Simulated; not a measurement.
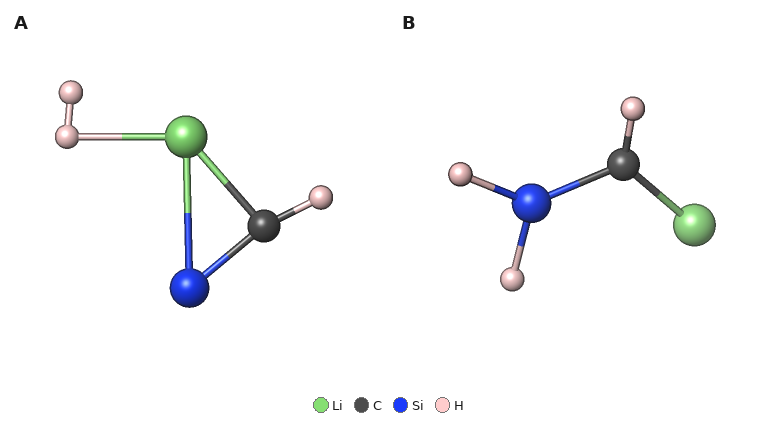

2 stationary structures of one formula. Geometries: PBE0-D4/def2-TZVP. Electronic energies: RHF-CCSD(T) (frozen core)/def2-TZVPP, without zero-point energy. No frequency run is at hand to confirm each as a minimum.

Question: Rank them by energy, lowest first.

Answer: B is lowest (Cs); A lies 0.417 eV above it (Cs).

Of two timed runs behind this (CCSD(T)/def2-TZVPP; inputs of 6 atoms), the shorter took 5 s of wall time and the longer 5.5 s, on 2 threads of Arm Neoverse V2. The hosts were shared with other jobs. The program was a development build.
